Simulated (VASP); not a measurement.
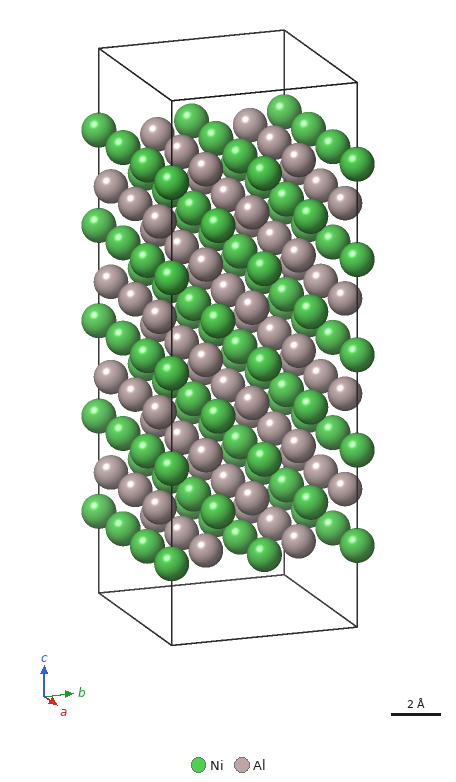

**Figure 1.** The structure as given in the input (spheres-only view of the 3 × 2 repeat of the cell, with the vacuum cut short, seen slightly off an axis).

# Geometry relaxation of AlNi (part 1 of 5)

- system: AlNi (slab, 18 atoms in the cell)
- method: Kohn-Sham DFT of a periodic cell, LDA, VASP PAW LDA potentials, recommended (VASP 6.6.1)

The run did not end well.

INCAR:
```
PREC = Accurate ; ENCUT = 400
EDIFF = 1E-6 ; ISMEAR = 0
SIGMA = 0.1 ; LREAL = False
LASPH = True ; NELM = 100
ALGO = Fast ; ISIF = 2
LWAVE = False ; LCHARG = False
ISPIN = 2 ; MAGMOM = 1 1 1 1 1 1 1 1 1 0 0 0 0 0 0 0 0 0
LORBIT = 11 ; LMAXMIX = 4
IBRION = 2 ; NSW = 60
EDIFFG = -0.01 ; KPAR = 2
```

KPOINTS:
```
regular mesh
0
Gamma
  14 10 1
```

POSCAR:
```
AlNi
1.0
    2.8870000000      0.0000000000      0.0000000000
    0.0000000000      4.0828345546      0.0000000000
    0.0000000000      0.0000000000     32.3313382183
Ni Al
9 9
Direct
    0.0000000000      0.0000000000      0.2474379485
    0.0000000000      0.5000000000      0.3105784614
    0.0000000000      0.0000000000      0.3737189742
    0.0000000000      0.5000000000      0.4368594871
    0.0000000000      0.0000000000      0.5000000000
    0.0000000000      0.5000000000      0.5631405129
    0.0000000000      0.0000000000      0.6262810258
    0.0000000000      0.5000000000      0.6894215386
    0.0000000000      0.0000000000      0.7525620515
    0.5000000000      0.5000000000      0.2474379485
    0.5000000000      0.0000000000      0.3105784614
    0.5000000000      0.5000000000      0.3737189742
    0.5000000000      0.0000000000      0.4368594871
    0.5000000000      0.5000000000      0.5000000000
    0.5000000000      0.0000000000      0.5631405129
    0.5000000000      0.5000000000      0.6262810258
    0.5000000000      0.0000000000      0.6894215386
    0.5000000000      0.5000000000      0.7525620515
```

Launch command:
```bash
cat potpaw_LDA.64/Ni/POTCAR potpaw_LDA.64/Al/POTCAR > POTCAR
mpirun -np 2 vasp_std > vasp.out
```

OSZICAR:
```
N       E                     dE             d eps       ncg     rms          rms(c)
DAV:   1     0.749973433389E+03    0.74997E+03   -0.42104E+04 14656   0.131E+03
DAV:   2    -0.459650464781E+02   -0.79594E+03   -0.76481E+03 14654   0.335E+02
DAV:   3    -0.116006145724E+03   -0.70041E+02   -0.66843E+02 15862   0.135E+02
DAV:   4    -0.118438841738E+03   -0.24327E+01   -0.23979E+01 17320   0.244E+01
DAV:   5    -0.118539164867E+03   -0.10032E+00   -0.10019E+00 19592   0.408E+00    0.359E+01
RMM:   6    -0.137866566907E+03   -0.19327E+02   -0.32502E+02 14468   0.118E+02    0.546E+01
RMM:   7    -0.109107265797E+03    0.28759E+02   -0.75209E+01 14513   0.634E+01    0.141E+01
RMM:   8    -0.117641422087E+03   -0.85342E+01   -0.18963E+01 14577   0.250E+01    0.342E+01
RMM:   9    -0.107079778792E+03    0.10562E+02   -0.72135E+00 14653   0.156E+01    0.137E+01
RMM:  10    -0.106165660360E+03    0.91412E+00   -0.35411E+00 14668   0.119E+01    0.892E+00
RMM:  11    -0.106708009008E+03   -0.54235E+00   -0.13206E+00 14679   0.704E+00    0.104E+01
RMM:  12    -0.105983995193E+03    0.72401E+00   -0.82505E-01 14645   0.555E+00    0.699E+00
RMM:  13    -0.105752369675E+03    0.23163E+00   -0.47489E-01 14660   0.452E+00    0.481E+00
RMM:  14    -0.105871325329E+03   -0.11896E+00   -0.34324E-01 14764   0.319E+00    0.524E+00
RMM:  15    -0.105989677106E+03   -0.11835E+00   -0.29900E-01 14777   0.296E+00    0.447E+00
RMM:  16    -0.106128632986E+03   -0.13896E+00   -0.12813E-01 14630   0.190E+00    0.300E+00
RMM:  17    -0.106265583197E+03   -0.13695E+00   -0.60747E-02 14751   0.977E-01    0.291E+00
RMM:  18    -0.106366525767E+03   -0.10094E+00   -0.54951E-02 14781   0.897E-01    0.257E+00
RMM:  19    -0.106385279635E+03   -0.18754E-01   -0.43270E-02 14916   0.933E-01    0.164E+00
RMM:  20    -0.106394613571E+03   -0.93339E-02   -0.11103E-02 14730   0.394E-01    0.115E+00
RMM:  21    -0.106414649078E+03   -0.20036E-01   -0.11523E-02 14881   0.330E-01    0.619E-01
RMM:  22    -0.106430857200E+03   -0.16208E-01   -0.95698E-03 15268   0.345E-01    0.563E-01
RMM:  23    -0.106442047779E+03   -0.11191E-01   -0.34306E-03 14754   0.171E-01    0.657E-01
RMM:  24    -0.106449728755E+03   -0.76810E-02   -0.22794E-03 14776   0.185E-01    0.572E-01
RMM:  25    -0.106449769371E+03   -0.40616E-04   -0.73182E-04 14705   0.135E-01    0.407E-01
RMM:  26    -0.106449415711E+03    0.35366E-03   -0.12530E-03 15389   0.130E-01    0.140E-01
RMM:  27    -0.106449560639E+03   -0.14493E-03   -0.43885E-04 14737   0.734E-02    0.378E-02
RMM:  28    -0.106449747302E+03   -0.18666E-03   -0.16284E-04 14615   0.332E-02    0.595E-02
RMM:  29    -0.106449920409E+03   -0.17311E-03   -0.49060E-05 14463   0.291E-02    0.506E-02
RMM:  30    -0.106450008523E+03   -0.88114E-04   -0.23191E-05 14161   0.192E-02    0.298E-02
RMM:  31    -0.106450049529E+03   -0.41007E-04   -0.83165E-06 12220   0.843E-03    0.164E-02
RMM:  32    -0.106450082803E+03   -0.33274E-04   -0.44435E-06 10385   0.551E-03    0.459E-03
RMM:  33    -0.106450100397E+03   -0.17594E-04   -0.18562E-06  9171   0.339E-03    0.152E-03
RMM:  34    -0.106450104644E+03   -0.42467E-05   -0.35772E-07  8555   0.223E-03    0.120E-03
RMM:  35    -0.106450108815E+03   -0.41713E-05   -0.30327E-07  8416   0.181E-03    0.973E-04
RMM:  36    -0.106450110992E+03   -0.21774E-05   -0.19484E-07  5962   0.115E-03    0.103E-03
RMM:  37    -0.106450111768E+03   -0.77590E-06   -0.97069E-08  6061   0.110E-03
   1 F= -.10645011E+03 E0= -.10642864E+03  d E =-.106450E+03  mag=    -0.0000
       N       E                     dE             d eps       ncg     rms          rms(c)
DAV:   1    -0.106536935160E+03   -0.86824E-01   -0.22739E+01 14858   0.149E+01    0.706E-01
RMM:   2    -0.106587715733E+03   -0.50781E-01   -0.29854E-01 14688   0.316E+00    0.213E+00
RMM:   3    -0.106562108385E+03    0.25607E-01   -0.87483E-02 14760   0.188E+00    0.938E-01
RMM:   4    -0.106551795423E+03    0.10313E-01   -0.26623E-02 14819   0.890E-01    0.425E-01
RMM:   5    -0.106551658475E+03    0.13695E-03   -0.89258E-03 14767   0.594E-01    0.387E-01
RMM:   6    -0.106550071099E+03    0.15874E-02   -0.35054E-03 14652   0.402E-01    0.171E-01
RMM:   7    -0.106550642777E+03   -0.57168E-03   -0.29907E-03 14667   0.324E-01    0.322E-01
RMM:   8    -0.106549884192E+03    0.75859E-03   -0.17972E-03 14630   0.293E-01    0.973E-02
RMM:   9    -0.106549709414E+03    0.17478E-03   -0.24324E-04 15002   0.893E-02    0.290E-02
RMM:  10    -0.106549717326E+03   -0.79121E-05   -0.89111E-05 15106   0.531E-02    0.308E-02
RMM:  11    -0.106549710112E+03    0.72141E-05   -0.33037E-05 14663   0.327E-02    0.900E-03
RMM:  12    -0.106549712996E+03   -0.28846E-05   -0.15174E-05 14765   0.150E-02    0.363E-03
RMM:  13    -0.106549713592E+03   -0.59528E-06   -0.25274E-06  9442   0.837E-03
   2 F= -.10654971E+03 E0= -.10652815E+03  d E =-.996018E-01  mag=    -0.0000
       N       E                     dE             d eps       ncg     rms          rms(c)
DAV:   1    -0.106579581392E+03   -0.29868E-01   -0.53322E+01 14454   0.235E+01    0.107E+00
RMM:   2    -0.106688661346E+03   -0.10908E+00   -0.70876E-01 14671   0.493E+00    0.300E+00
RMM:   3    -0.106638738464E+03    0.49923E-01   -0.21304E-01 14764   0.299E+00    0.136E+00
RMM:   4    -0.106617423104E+03    0.21315E-01   -0.65855E-02 14819   0.143E+00    0.666E-01
RMM:   5    -0.106617220902E+03    0.20220E-03   -0.23918E-02 14785   0.980E-01    0.578E-01
RMM:   6    -0.106613366204E+03    0.38547E-02   -0.91786E-03 14663   0.644E-01    0.254E-01
RMM:   7    -0.106614681432E+03   -0.13152E-02   -0.67194E-03 14660   0.489E-01    0.480E-01
RMM:   8    -0.106612960845E+03    0.17206E-02   -0.40837E-03 14638   0.439E-01    0.136E-01
RMM:   9    -0.106612627116E+03    0.33373E-03   -0.68527E-04 15596   0.142E-01    0.483E-02
RMM:  10    -0.106612646940E+03   -0.19824E-04   -0.23020E-04 15642   0.792E-02    0.515E-02
RMM:  11    -0.106612628228E+03    0.18712E-04   -0.88689E-05 14660   0.551E-02    0.164E-02
RMM:  12    -0.106612636274E+03   -0.80461E-05   -0.44010E-05 16439   0.268E-02    0.591E-03
RMM:  13    -0.106612638291E+03   -0.20171E-05   -0.69732E-06 12836   0.124E-02    0.329E-03
RMM:  14    -0.106612640275E+03   -0.19840E-05   -0.24226E-06  9505   0.785E-03    0.225E-03
RMM:  15    -0.106612641467E+03   -0.11913E-05   -0.95524E-07  8768   0.536E-03    0.127E-03
RMM:  16    -0.106612642168E+03   -0.70128E-06   -0.45914E-07  8588   0.390E-03
   3 F= -.10661264E+03 E0= -.10659104E+03  d E =-.162530E+00  mag=    -0.0000
       N       E                     dE             d eps       ncg     rms          rms(c)
DAV:   1    -0.106638131236E+03   -0.25490E-01   -0.55134E+00 14601   0.777E+00    0.478E-01
RMM:   2    -0.106679796274E+03   -0.41665E-01   -0.13263E-01 14629   0.236E+00    0.198E+00
RMM:   3    -0.106643631829E+03    0.36164E-01   -0.36176E-02 14749   0.126E+00    0.501E-01
RMM:   4    -0.106641027862E+03    0.26040E-02   -0.74604E-03 14974   0.483E-01    0.275E-01
RMM:   5    -0.106640827373E+03    0.20049E-03   -0.26971E-03 14794   0.342E-01    0.195E-01
RMM:   6    -0.106640409034E+03    0.41834E-03   -0.11598E-03 14831   0.215E-01    0.120E-01
RMM:   7    -0.106640544959E+03   -0.13593E-03   -0.10602E-03 14723   0.195E-01    0.170E-01
RMM:   8    -0.106640279552E+03    0.26541E-03   -0.61322E-04 14679   0.165E-01    0.407E-02
RMM:   9    -0.106640251477E+03    0.28075E-04   -0.89218E-05 15156   0.527E-02    0.208E-02
RMM:  10    -0.106640248361E+03    0.31157E-05   -0.31417E-05 14848   0.285E-02    0.164E-02
RMM:  11    -0.106640247109E+03    0.12523E-05   -0.13122E-05 13828   0.217E-02    0.927E-03
RMM:  12    -0.106640246934E+03    0.17511E-06   -0.51858E-06 12025   0.128E-02
   4 F= -.10664025E+03 E0= -.10661901E+03  d E =-.276048E-01  mag=     0.0000
       N       E                     dE             d eps       ncg     rms          rms(c)
DAV:   1    -0.106651000740E+03   -0.10754E-01   -0.28450E+01 14418   0.178E+01    0.119E+00
RMM:   2    -0.106897285185E+03   -0.24628E+00   -0.88615E-01 14627   0.609E+00    0.467E+00
RMM:   3    -0.106692120768E+03    0.20516E+00   -0.23448E-01 14748   0.319E+00    0.129E+00
RMM:   4    -0.106672451300E+03    0.19669E-01   -0.49274E-02 14959   0.125E+00    0.614E-01
RMM:   5    -0.106671663559E+03    0.78774E-03   -0.17545E-02 14814   0.851E-01    0.466E-01
RMM:   6    -0.106669692544E+03    0.19710E-02   -0.72642E-03 14917   0.520E-01    0.293E-01
RMM:   7    -0.106670006105E+03   -0.31356E-03   -0.53091E-03 14747   0.438E-01    0.351E-01
RMM:   8    -0.106668899387E+03    0.11067E-02   -0.31771E-03 14679   0.369E-01    0.134E-01
RMM:   9    -0.106668753147E+03    0.14624E-03   -0.59922E-04 15171   0.148E-01    0.749E-02
RMM:  10    -0.106668684240E+03    0.68907E-04   -0.25614E-04 15527   0.759E-02    0.318E-02
RMM:  11    -0.106668686752E+03   -0.25121E-05   -0.89357E-05 14855   0.523E-02    0.286E-02
RMM:  12    -0.106668681789E+03    0.49626E-05   -0.34898E-05 14831   0.326E-02    0.993E-03
RMM:  13    -0.106668682842E+03   -0.10523E-05   -0.14853E-05 15143   0.152E-02    0.503E-03
RMM:  14    -0.106668682746E+03    0.95246E-07   -0.23283E-06  9231   0.768E-03
   5 F= -.10666868E+03 E0= -.10664843E+03  d E =-.560406E-01  mag=     0.0000
       N       E                     dE             d eps       ncg     rms          rms(c)
DAV:   1    -0.106687120233E+03   -0.18437E-01   -0.67432E+00 14448   0.882E+00    0.376E-01
RMM:   2    -0.106710574818E+03   -0.23455E-01   -0.89684E-02 14698   0.196E+00    0.143E+00
RMM:   3    -0.106691911164E+03    0.18664E-01   -0.23194E-02 14892   0.100E+00    0.382E-01
RMM:   4    -0.106691012252E+03    0.89891E-03   -0.65568E-03 15041   0.472E-01    0.270E-01
RMM:   5    -0.106690666679E+03    0.34557E-03   -0.25397E-03 14733   0.334E-01    0.187E-01
RMM:   6    -0.106690223608E+03    0.44307E-03   -0.12612E-03 14717   0.229E-01    0.950E-02
RMM:   7    -0.106690368270E+03   -0.14466E-03   -0.10407E-03 14694   0.194E-01    0.163E-01
RMM:   8    -0.106690127771E+03    0.24050E-03   -0.49255E-04 14656   0.155E-01    0.227E-02
RMM:   9    -0.106690128551E+03   -0.77996E-06   -0.76362E-05 15082   0.461E-02    0.235E-02
RMM:  10    -0.106690127719E+03    0.83173E-06   -0.28297E-05 14389   0.333E-02    0.152E-02
RMM:  11    -0.106690125020E+03    0.26991E-05   -0.11181E-05 14518   0.170E-02    0.602E-03
RMM:  12    -0.106690126539E+03   -0.15185E-05   -0.37862E-06 10741   0.853E-03    0.358E-03
RMM:  13    -0.106690127986E+03   -0.14474E-05   -0.15533E-06  8747   0.711E-03    0.221E-03
RMM:  14    -0.106690129466E+03   -0.14796E-05   -0.68867E-07  8613   0.479E-03    0.773E-04
RMM:  15    -0.106690130385E+03   -0.91917E-06   -0.28048E-07  8414   0.264E-03
   6 F= -.10669013E+03 E0= -.10667005E+03  d E =-.214476E-01  mag=     0.0000
       N       E                     dE             d eps       ncg     rms          rms(c)
DAV:   1    -0.106673582986E+03    0.16546E-01   -0.61472E+01 14418   0.271E+01    0.130E+00
RMM:   2    -0.106940549111E+03   -0.26697E+00   -0.11832E+00 14686   0.709E+00    0.461E+00
RMM:   3    -0.106745681858E+03    0.19487E+00   -0.30599E-01 14851   0.360E+00    0.150E+00
RMM:   4    -0.106724269890E+03    0.21412E-01   -0.86836E-02 14953   0.175E+00    0.742E-01
RMM:   5    -0.106722804347E+03    0.14655E-02   -0.32529E-02 14770   0.116E+00    0.587E-01
RMM:   6    -0.106718761843E+03    0.40425E-02   -0.13411E-02 14782   0.745E-01    0.296E-01
RMM:   7    -0.106720019480E+03   -0.12576E-02   -0.99834E-03 14675   0.609E-01    0.502E-01
RMM:   8    -0.106717813008E+03    0.22065E-02   -0.48311E-03 14700   0.479E-01    0.886E-02
RMM:   9    -0.106717860346E+03   -0.47338E-04   -0.96756E-04 15681   0.165E-01    0.715E-02
RMM:  10    -0.106717845525E+03    0.14821E-04   -0.36019E-04 15415   0.105E-01    0.422E-02
RMM:  11    -0.106717850237E+03   -0.47122E-05   -0.15226E-04 16381   0.564E-02    0.343E-02
RMM:  12    -0.106717850951E+03   -0.71390E-06   -0.44214E-05 14904   0.324E-02    0.178E-02
RMM:  13    -0.106717855679E+03   -0.47276E-05   -0.15907E-05 14521   0.223E-02    0.470E-03
RMM:  14    -0.106717863629E+03   -0.79503E-05   -0.69911E-06 12038   0.101E-02    0.251E-03
RMM:  15    -0.106717870305E+03   -0.66763E-05   -0.22994E-06  9202   0.621E-03    0.164E-03
RMM:  16    -0.106717872996E+03   -0.26908E-05   -0.74814E-07  8795   0.412E-03    0.749E-04
RMM:  17    -0.106717877575E+03   -0.45786E-05   -0.11259E-06  8849   0.317E-03    0.774E-04
RMM:  18    -0.106717879537E+03   -0.19623E-05   -0.58398E-07  8630   0.229E-03    0.455E-04
RMM:  19    -0.106717879976E+03   -0.43881E-06   -0.13022E-07  7941   0.167E-03
   7 F= -.10671788E+03 E0= -.10669818E+03  d E =-.491972E-01  mag=     0.0000
       N       E                     dE             d eps       ncg     rms          rms(c)
DAV:   1    -0.106730489242E+03   -0.12610E-01   -0.45320E+00 14544   0.742E+00    0.267E-01
RMM:   2    -0.106747088029E+03   -0.16599E-01   -0.43827E-02 14721   0.141E+00    0.118E+00
RMM:   3    -0.106732530652E+03    0.14557E-01   -0.11360E-02 14923   0.713E-01    0.248E-01
RMM:   4    -0.106732334153E+03    0.19650E-03   -0.33981E-03 15023   0.356E-01    0.199E-01
RMM:   5    -0.106732050099E+03    0.28405E-03   -0.13840E-03 14738   0.245E-01    0.126E-01
RMM:   6    -0.106731909802E+03    0.14030E-03   -0.73039E-04 14697   0.176E-01    0.868E-02
RMM:   7    -0.106731975092E+03   -0.65290E-04   -0.62160E-04 14681   0.149E-01    0.137E-01
RMM:   8    -0.106731814966E+03    0.16013E-03   -0.31577E-04 14654   0.124E-01    0.162E-02
RMM:   9    -0.106731819431E+03   -0.44650E-05   -0.48587E-05 14712   0.283E-02    0.119E-02
RMM:  10    -0.106731818959E+03    0.47135E-06   -0.86699E-06 14013   0.171E-02
   8 F= -.10673182E+03 E0= -.10671198E+03  d E =-.139390E-01  mag=     0.0000
       N       E                     dE             d eps       ncg     rms          rms(c)
DAV:   1    -0.106737497295E+03   -0.56779E-02   -0.40950E+01 14421   0.226E+01    0.928E-01
RMM:   2    -0.106919731111E+03   -0.18223E+00   -0.59930E-01 14718   0.524E+00    0.390E+00
RMM:   3    -0.106771813471E+03    0.14792E+00   -0.14591E-01 14857   0.256E+00    0.104E+00
RMM:   4    -0.106762477672E+03    0.93358E-02   -0.44841E-02 14933   0.135E+00    0.529E-01
RMM:   5    -0.106761852636E+03    0.62504E-03   -0.17725E-02 14829   0.847E-01    0.490E-01
RMM:   6    -0.106759447905E+03    0.24047E-02   -0.79393E-03 14751   0.573E-01    0.237E-01
RMM:   7    -0.106760829499E+03   -0.13816E-02   -0.65421E-03 14683   0.479E-01    0.498E-01
RMM:   8    -0.106758704950E+03    0.21245E-02   -0.34283E-03 14701   0.409E-01    0.955E-02
RMM:   9    -0.106758677417E+03    0.27534E-04   -0.65868E-04 15114   0.113E-01    0.282E-02
RMM:  10    -0.106758698605E+03   -0.21188E-04   -0.16482E-04 15447   0.726E-02    0.319E-02
RMM:  11    -0.106758703450E+03   -0.48448E-05   -0.71670E-05 15652   0.428E-02    0.171E-02
RMM:  12    -0.106758709165E+03   -0.57155E-05   -0.25283E-05 16064   0.211E-02    0.866E-03
RMM:  13    -0.106758715627E+03   -0.64623E-05   -0.54887E-06 11709   0.107E-02    0.569E-03
RMM:  14    -0.106758720784E+03   -0.51563E-05   -0.25478E-06  9450   0.612E-03    0.251E-03
RMM:  15    -0.106758723992E+03   -0.32081E-05   -0.89653E-07  8743   0.517E-03    0.180E-03
```

Timing: the LDA relaxation behind this (18 atoms in its input) was stopped at its time limit after 3.4 h of wall time on 2 MPI ranks of Intel Xeon Platinum 8559C (Emerald Rapids). The host was shared with other jobs, which can slow a run.
